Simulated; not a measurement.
# What other settings do to the phonons of Na3Sc (built on the sites of a database entry of LuTl3)

Aim: a phonon run on Na3Sc (built on the sites of a database entry of LuTl3) at the usual settings, then tests of other inputs against it.

Method: DFT PBEsol, scalar-relativistic, plane waves, PAW.

The structure was built from a prototype and need not be the compound's stable phase.

### 1. The starting structure

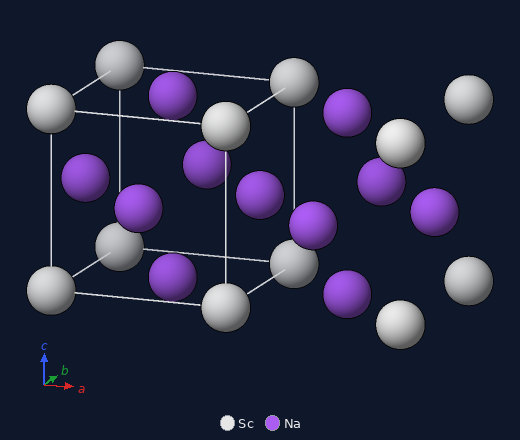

The cell as given, slightly off an axis (scandium white, sodium purple). 2×1×1 cells are drawn. Some periodic images of atoms are drawn too.

As a file:

```cif
data_structure
_symmetry_space_group_name_H-M 'P 1'
_symmetry_Int_Tables_number 1
_cell_length_a 4.9782
_cell_length_b 4.9782
_cell_length_c 4.9782
_cell_angle_alpha 90.000
_cell_angle_beta 90.000
_cell_angle_gamma 90.000
_cell_volume 123.37
loop_
_atom_site_label
_atom_site_type_symbol
_atom_site_fract_x
_atom_site_fract_y
_atom_site_fract_z
_atom_site_occupancy
Sc1 Sc 0.00000 0.00000 0.00000 1
Na2 Na 0.00000 0.50000 0.50000 1
Na3 Na 0.50000 0.00000 0.50000 1
Na4 Na 0.50000 0.50000 0.00000 1
```

### 2. Linear response at the zone centre

The cell comes from relaxations at this level that are not shown. The zone centre comes first: it holds the modes that light can see, as far as symmetry allows. No field response is asked, since the mesh shows no gap.

File input.yaml:

```yaml
crystal:
  lattice:
    - [4.9782181759, 0.0, 0.0]
    - [0.0, 4.9782181759, 0.0]
    - [0.0, 0.0, 4.9782181759]
  atoms:
    - { symbol: Sc, position: [0.0, 0.0, 0.0] }
    - { symbol: Na, position: [0.0, 0.5, 0.5] }
    - { symbol: Na, position: [0.5, 0.0, 0.5] }
    - { symbol: Na, position: [0.5, 0.5, 0.0] }
kpoints:
  mp_grid: { grid: [8, 8, 8] }
hamiltonian:
  xc: pbesol
scf:
  occupations: { method: methfessel_paxton, width: 0.15 }
output:
  eigenvalues: true
phonons:
  method: dfpt
```

On the command line:

```sh
$ dft run input.yaml --threads 8 --pin off --max-ram 14336MiB --backend cpu --events-out ev --progress --plain --runs-dir out
```

Numbers of over 12 decimals in the logs are rounded to 6 here.

Log:

```text
zone centre: on kpoints.mp_grid the ground state, and the responses unless they are solved on pairs of k-points, stand on 125 of the mesh's 512 k-points, reduced under 8 symmetry operations, with k and −k counted as one. Each operation leaves every solved displacement unchanged or reverses it
Engine: dft, aarch64-unknown-linux-gnu
Pseudopotentials: kind: paw
Pseudopotential: Sc, paw, valence charge 11, recommended cutoff 420 eV (normal), Sc.paw
Pseudopotential: Na, paw, valence charge 9, recommended cutoff 420 eV (normal), Na.paw
Functional definition: PBEsol
  exchange = pbesol_x
  correlation = pbesol_c
Crystal: 4 atoms, lattice volume = 123.373 Å³
Basis set: ecut = 420 eV, 2469 PW (Γ), exchange–correlation on 72×72×72 points (8 copies of the dense FFT grid, shifted against one another)
Bands: 23, of which v1, the nominal top of the filled ones, is band 19 counted from 1 (18 counted from 0)
Symmetry: 48 space group operations
k-points: 125 of 512 (irreducible under 8 space group operations)
Non-local potential: Sc, projectors of the file, l = 0: 3, l = 1: 2, l = 2: 3, l = 3: 1
Non-local potential: Na, projectors of the file, l = 0: 3, l = 1: 2, l = 2: 1
PAW form: soft (Blöchl's): semilocal exchange-correlation on the pseudo side does not see the compensation charge
PAW frozen core: Sc, regenerated for the run's functional, and the local potential with it (the file was generated under x = pbe(κ = 0.804, μ = 0.219515), c = pbe(β = 0.066725))
PAW frozen core: Na, regenerated for the run's functional, and the local potential with it (the file was generated under x = pbe(κ = 0.804, μ = 0.219515), c = pbe(β = 0.066725))
PAW one-centre angular grid: Sc, 590 points (default); XC on 64 Gauss nodes
PAW one-centre angular grid: Na, 110 points (default); XC on 64 Gauss nodes
Initial density: superposition of atomic densities (neutral atoms: chi_scale 0, normalization atom), corrected by the library's trained network
Initial wavefunctions: pseudopotential atomic-orbital guess
Functional: x = pbesol(κ = 0.804, μ = 0.123457), c = pbesol(β = 0.046)
SCF iter   1: F=—  HF=-6537.189056 eV  |F-HF|=—  |Δ(HF+E_count)|=         —  Δρ=2.99e-3  dr2=7.64e-3  ethr=1.77e-3  ⟨swp⟩=4.7  Hψ=22771  notcnv=0
automatic band count: the SCF goes on with 27 bands, as 23 were too few: the levels above may hold too much charge
preconditioner: auto → Kerker (q_TF=auto, 2.242 Å⁻¹)  [metal: Δε(μ)=0.015 eV  Ē_g=2.928 eV  σ=0.150 eV  W_gap=0.08  n_scr=26 (ndim 8)  ℏωp=8.2 eV  f_vac=0.000  D(μ)=5.44/eV (n_scr^D=56)]
SCF iter   2: F=—  HF=-6537.187139 eV  |F-HF|=—  |Δ(HF+E_count)|=   1.92e-3  S|Δr|=    0.00e0  Δρ=1.42e-3  dr2=2.90e-3  ethr=2.01e-5  ⟨swp⟩=2.9  Hψ=6523  notcnv=0
SCF iter   3: F=—  HF=-6537.187056 eV  |F-HF|=—  |Δ(HF+E_count)|=   8.30e-5  S|Δr|=    0.00e0  Δρ=5.29e-4  dr2=7.04e-4  ethr=7.64e-6  ⟨swp⟩=1.4  Hψ=3314  notcnv=0
SCF iter   4: F=—  HF=-6537.186976 eV  |F-HF|=—  |Δ(HF+E_count)|=   8.00e-5  S|Δr|=    0.00e0  Δρ=1.38e-4  dr2=5.38e-5  ethr=1.85e-6  ⟨swp⟩=1.8  Hψ=3470  notcnv=0
SCF iter   5: F=—  HF=-6537.186965 eV  |F-HF|=—  |Δ(HF+E_count)|=   1.11e-5  S|Δr|=    0.00e0  Δρ=3.57e-5  dr2=3.47e-6  ethr=1.42e-7  ⟨swp⟩=1.9  Hψ=3466  notcnv=0
SCF iter   6: F=—  HF=-6537.186963 eV  |F-HF|=—  |Δ(HF+E_count)|=   2.35e-6  S|Δr|=    0.00e0  Δρ=9.96e-6  dr2=3.06e-7  ethr=9.13e-9  ⟨swp⟩=1.4  Hψ=3345  notcnv=0
SCF iter   7: F=—  HF=-6537.186963 eV  |F-HF|=—  |Δ(HF+E_count)|=   2.18e-8  S|Δr|=    0.00e0  Δρ=2.90e-6  dr2=1.17e-8  ethr=8.04e-10  ⟨swp⟩=2.0  Hψ=3558  notcnv=0
SCF iter   8: F=—  HF=-6537.186963 eV  |F-HF|=—  |Δ(HF+E_count)|=   3.32e-9  S|Δr|=    0.00e0  Δρ=6.69e-7  dr2=7.90e-10  ethr=3.08e-11  ⟨swp⟩=2.1  Hψ=3924  notcnv=0
SCF iter   9: F=—  HF=-6537.186963 eV  |F-HF|=—  |Δ(HF+E_count)|=  3.46e-11  S|Δr|=    0.00e0  Δρ=1.35e-7  dr2=3.40e-11  ethr=2.08e-12  ⟨swp⟩=1.8  Hψ=3456  notcnv=0
SCF iter  10: F=-6537.186963 eV  HF=-6537.186963 eV  |F-HF|=0.00e0  |Δ(HF+E_count)|=  4.55e-12  S|Δr|=    0.00e0  Δρ=2.05e-8  dr2=5.64e-13  ethr=1.00e-12  ⟨swp⟩=7.9  Hψ=13102  notcnv=0
SCF 1 converged in 10 iterations: F = -6537.186963 eV  dr2 = 5.64e-13
  greatest PAW one-centre occupation: 0.999 electrons in one spin orbital (limit 2), on the Na atom at site 3 (counted from 0), in its partial waves of l = 0
DFPT response loops at Γ: preconditioner auto → Kerker (q_TF=auto, 2.242 Å⁻¹) (partly filled bands, converged f_vac=0.000); β = 1.00, the filter's whole step (`scf.mixing.beta` (0.50) is not read by the response loops under this deck's `scf.mixing.preconditioner`; to damp them name `kerker` or `kerker_dos`, under which they read `scf.mixing.beta`, and type it under 1.00, their step now; both keys bind the ground state too); Broyden in place of MSR1
SCF converged after 10 iterations
Stability not checked: this state was not tested for a lower state beside it, because cold or Methfessel-Paxton smearing, or corrected tetrahedra, fill the levels in a way that the test cannot read (fill_not_monotonic; see scf.lower_state_search)
Free energy (F): -6537.186963 eV
Harris-Foulkes:  -6537.186963 eV  (|F-HF|=0.00e0)
Internal energy: -6537.185484 eV  (E = F + TS)
E sigma→0 (E₀):  -6537.186593 eV
Entropy (-TS):   -0.001479 eV (-0.370 meV/atom)
Fermi energy:    3.493430 eV
Step filling:    the computed levels leave a gap of 0.0000 eV = 0.0 smearing widths at the electron count; against every level under it full and every level over it empty, smearing changes F+E_penalty+E_count by +0.103 meV and its σ→0 estimate by +0.473 meV
--- Per-component energies (eV) ---
  E_band       = -896.933516
  E_kinetic    = 618.371113
  E_local      = -5114.395129  (includes V_loc(G=0)·N_el)
  E_nonlocal   = 433.875290
  E_hartree    = 1835.288535
  E_xc         = -214.583362
  E_vxc        = -272.278033  (∫ρ·V_xc dr)
  E_paw        = -1692.487804  (= ΣΔE_a)
  E_vpaw       = -233.083723  (= ΣTr[D̂ρ^β])
  E_aug_tail   = -0.000092  (compensation charges beyond the density's cutoff)
  E_ewald      = -2403.547143
  E_core_change = 0.293106  (= ΣΔE_core)
  E_smearing   = -0.001479  (= −TS)
  E_closure    = -0.000000  (closes the sum)
  Σ components = -6537.186963   (vs F -6537.186963, Δ=0.00e0)
--- Band table (eV; the first three rows and the last of 125) ---
  k-point 0: bands = [... 15 lower, -20.5674, -0.3860, 3.4093, 3.4093, 4.2723, 4.2723, 4.2723, 5.3937, ... 4 higher]
  k-point 1: bands = [... 15 lower, -20.5679, -0.2859, 3.3155, 3.4317, 4.2019, 4.2019, 4.2786, 4.7981, ... 4 higher]
  k-point 2: bands = [... 15 lower, -20.5691, 0.0095, 2.8270, 3.4871, 4.0695, 4.0695, 4.2940, 4.4071, ... 4 higher]
  k-point 124: bands = [... 15 lower, -20.5588, 3.2139, 3.2139, 3.2139, 3.8360, 3.8697, 3.8697, 3.8697, ... 4 higher]
--- Phonons (Γ-DFPT): 3 representative perturbations + reference, on 125 of 512 k-points (Σ response iterations 9) ---
  k mesh reduced under 8 symmetry operations, with k and −k counted as one. Each operation leaves every solved displacement unchanged or reverses it
  ASR residual: 2.169e-5 → 0.000e0 eV/Å²; symmetrization residual: 6.366e-6 eV/Å²
  ASR residual per site (eV/Å²): 1.54e-5 2.17e-5 2.17e-5 2.17e-5
  Γ frequencies (cm⁻¹): 0.00 0.00 0.00 111.68 111.68 111.68 134.55 134.55 134.55 175.53 175.53 175.53
  non-analytic LO–TO correction: not included (Born effective charges unavailable; polar crystals: no LO–TO splitting at Γ)
```

The job ended after 23 s (8 threads of Arm Neoverse V1, shared host; peak memory 1.5 GiB).

Numbers from this step:

* volume per atom: 30.84 Å³
* gap on the k-mesh: 0 eV
* sum-rule residual before enforcement: 2.17e-5 eV/Å²
* point group: m-3m
* highest optical mode at the zone centre (no LO-TO term): 175.5 cm⁻¹
* lowest optical zone-centre mode: 111.7 cm⁻¹

Patterns of degenerate modes are one choice out of their space. Modes at Γ, with each element's share of the kinetic energy:

```csv
mode,frequency (cm⁻¹),symmetry,Sc %,Na %
1,0.0,acoustic,39,61
2,0.0,acoustic,39,61
3,0.0,acoustic,39,61
4,111.7,T1u,35,65
5,111.7,T1u,35,65
6,111.7,T1u,35,65
7,134.6,T2u,0,100
8,134.6,T2u,0,100
9,134.6,T2u,0,100
10,175.5,T1u,26,74
11,175.5,T1u,26,74
12,175.5,T1u,26,74
```

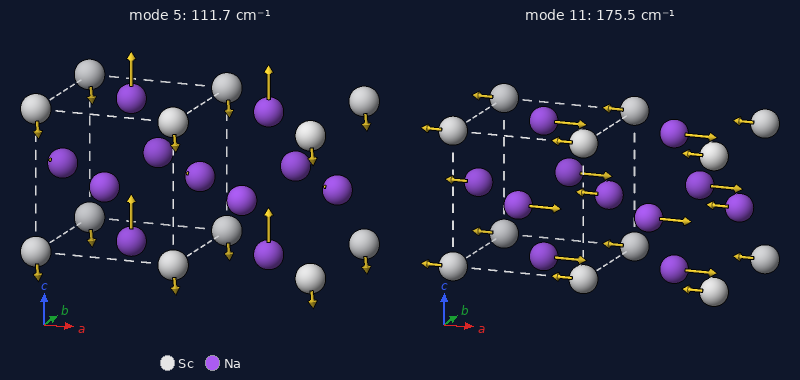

Displacement patterns of modes 5 and 11 at Γ; arrows are exaggerated. 2×1×1 cells are drawn. Some periodic images of atoms are drawn too.

Before it was imposed, the acoustic sum rule was missed by 2.2e-5 eV/Å². Small misses are needed for a sound result but don't prove that mesh and cutoff are converged. The lowest optical mode is real, 112 cm⁻¹.

### 3. The dispersion

Stability and thermal properties need the whole zone. Linear response on a 2×2×2 q mesh gives force constants as far as a supercell of that size would.

Changes to input.yaml since step 2:

```diff
@@ -20 +20,8 @@
   method: dfpt
+  qmesh: [2, 2, 2]
+  temperatures: { t_max: 1000, t_step: 50 }
+  qpath:
+    path:
+      - [[0.0, 0.0, 0.0], [0.0, 0.5, 0.0], [0.5, 0.5, 0.0], [0.0, 0.0, 0.0], [0.5, 0.5, 0.5], [0.0, 0.5, 0.0]]
+      - [[0.5, 0.5, 0.5], [0.5, 0.5, 0.0]]
+    npoints: 10
```

Log:

```text
[...]
Crystal: 4 atoms, lattice volume = 123.373 Å³
Basis set: ecut = 420 eV, 2469 PW (Γ), exchange–correlation on 72×72×72 points (8 copies of the dense FFT grid, shifted against one another)
Bands: 23, of which v1, the nominal top of the filled ones, is band 19 counted from 1 (18 counted from 0)
Symmetry: 48 space group operations
k-points: 35 of 512
[...]
SCF iter   1: F=—  HF=-6537.189081 eV  |F-HF|=—  |Δ(HF+E_count)|=         —  Δρ=2.99e-3  dr2=7.64e-3  ethr=1.77e-3  ⟨swp⟩=4.8  Hψ=6457  notcnv=0
[...]
SCF iter  10: F=-6537.186963 eV  HF=-6537.186963 eV  |F-HF|=9.09e-13  |Δ(HF+E_count)|=  7.28e-12  S|Δr|=    0.00e0  Δρ=2.11e-8  dr2=5.84e-13  ethr=1.00e-12  ⟨swp⟩=7.9  Hψ=3710  notcnv=0
SCF 1 converged in 10 iterations: F = -6537.186963 eV  dr2 = 5.84e-13
[...]
iter 1 solved again at ethr=8.72e-9 eV; its pass at ethr=3.10e-3 eV (dr2=3.31e-6 eV) is discarded
[...]
SCF iter   5: F=-6537.186963 eV  HF=-6537.186963 eV  |F-HF|=6.37e-12  |Δ(HF+E_count)|=  2.73e-12  S|Δr|=    0.00e0  Δρ=3.57e-8  dr2=3.38e-12  ethr=1.00e-12  ⟨swp⟩=1.0  Hψ=1750  notcnv=0
SCF 2 converged in 5 iterations: F = -6537.186963 eV  dr2 = 3.38e-12
[...]
phonons: the bands overlap, so this run is a metal and interpolates without the dipole-dipole term. If the crystal is really an insulator or semiconductor, its LO-TO splitting is missing
NSCF: frozen V_eff on 35 k-points
[...]
DFPT response loops at q = (0, 0, 0) (fractional): preconditioner auto → Kerker (q_TF=auto, 2.242 Å⁻¹) (partly filled bands, converged f_vac=0.000); β = 1.00, the filter's whole step (`scf.mixing.beta` (0.50) is not read by the response loops under this deck's `scf.mixing.preconditioner`; to damp them name `kerker` or `kerker_dos`, under which they read `scf.mixing.beta`, and type it under 1.00, their step now; both keys bind the ground state too); Broyden in place of MSR1
[...]
SCF converged after 10 iterations
[...]
Free energy (F): -6537.186963 eV
[...]
Internal energy: -6537.185484 eV  (E = F + TS)
E sigma→0 (E₀):  -6537.186593 eV
Entropy (-TS):   -0.001479 eV (-0.370 meV/atom)
Fermi energy:    3.493430 eV
[...]
--- Band table (eV; the first three rows and the last of 35) ---
  k-point 0: bands = [... 15 lower, -20.5674, -0.3860, 3.4093, 3.4093, 4.2723, 4.2723, 4.2723, 5.3937, ... 4 higher]
  k-point 1: bands = [... 15 lower, -20.5679, -0.2859, 3.3155, 3.4317, 4.2019, 4.2019, 4.2786, 4.7981, ... 4 higher]
  k-point 2: bands = [... 15 lower, -20.5691, 0.0095, 2.8270, 3.4871, 4.0695, 4.0695, 4.2940, 4.4071, ... 4 higher]
  k-point 34: bands = [... 15 lower, -20.5588, 3.2139, 3.2139, 3.2139, 3.8360, 3.8697, 3.8697, 3.8697, ... 4 higher]
--- Phonons (Γ-DFPT): 3 representative perturbations + reference (Σ response iterations 9) ---
  ASR residual: 2.291e-5 → 0.000e0 eV/Å²; symmetrization residual: 7.094e-6 eV/Å²
  ASR residual per site (eV/Å²): 4.88e-6 2.29e-5 2.29e-5 2.29e-5
[...]
--- Phonons (arbitrary-q DFPT): 4 irreducible q on the 2×2×2 mesh ---
  q = [0.0000, 0.0000, 0.0000] (star 1, of the zone-centre solve; hermiticity 7.01e-6, symmetrization 4.49e-12): -0.00 0.00 0.00 111.68 111.68 111.68 134.55 134.55 134.55 175.53 175.53 175.53
  q = [0.0000, 0.0000, -0.5000] (star 3, 7 solved perturbations in 775 linear systems a pass and spin channel, the states on 125 of 512 k-point pairs; hermiticity 4.02e-6, symmetrization 4.71e-12): 71.39 82.14 82.14 92.78 92.78 112.13 124.33 134.25 150.15 150.15 158.83 158.83
[...]
sum rule: each row above includes the acoustic sum rule's correction from the zone centre's row sums; it moved no ω² by more than (0.52 cm⁻¹)²
  mesh force constants: q→R imaginary residual 1.85e-17; ASR residual 2.291e-5 → 0.000e0 eV/Å²; symmetrization residual 2.665e-15 eV/Å²
  interpolated dispersion: 62 rows × 12 modes
  density of states and harmonic sums: on the 14×14×14 q-mesh, interpolated from the force constants of a 2×2×2 supercell (no non-analytic term)
  largest difference from the sums on the solved wave vectors: F 4.62e-2 eV, S 7.84e-5 and C_V 3.22e-5 eV/K
  zero-point energy: 0.083538 eV/cell   skipped modes (ω ≤ 0): 3   left out of the sums: 9.11e-5 of the cell's modes: C_V's classical limit lies that fraction below 3 k_B per atom; for a crystal, a wire or a layer, F and S can be off by more, and a phonons.interpolated_qmesh denser along its periods is the remedy for the sampling
```

It took 97 s on 8 threads; peak memory 1.3 GiB; 12 min of CPU time.

This step gave:

| Quantity | Value |
| --- | --- |
| sum-rule residual before enforcement | 2.29e-5 eV/Å² |
| lowest frequency on the path | 0 cm⁻¹ |
| highest frequency on the path or at a solved wavevector | 175.5 cm⁻¹ |
| mean frequency | 112.3 cm⁻¹ |
| Debye temperature (second moment) | 222 K |
| logarithmic mean frequency | 102.2 cm⁻¹ |
| lowest mode on the q mesh (acoustic modes at Γ apart) | 7.09 cm⁻¹ |
| zero-point energy per atom | 20.88 meV |
| heat capacity at 300 K | 24.27 J/(mol atoms K) |
| vibrational entropy at 300 K | 43.08 J/(mol atoms K) |

(Continued in part 2 of 2.)

[Logs are printed without paths, hosts, clocks, repeated set-up lines and the standing remarks that a program may print on its own settings, such as how far it seeks lower states.]

[Hosts, paths, dates, database ids (printed as entryN), source tags and the programs' standing remarks are cut or masked in the printed files.]
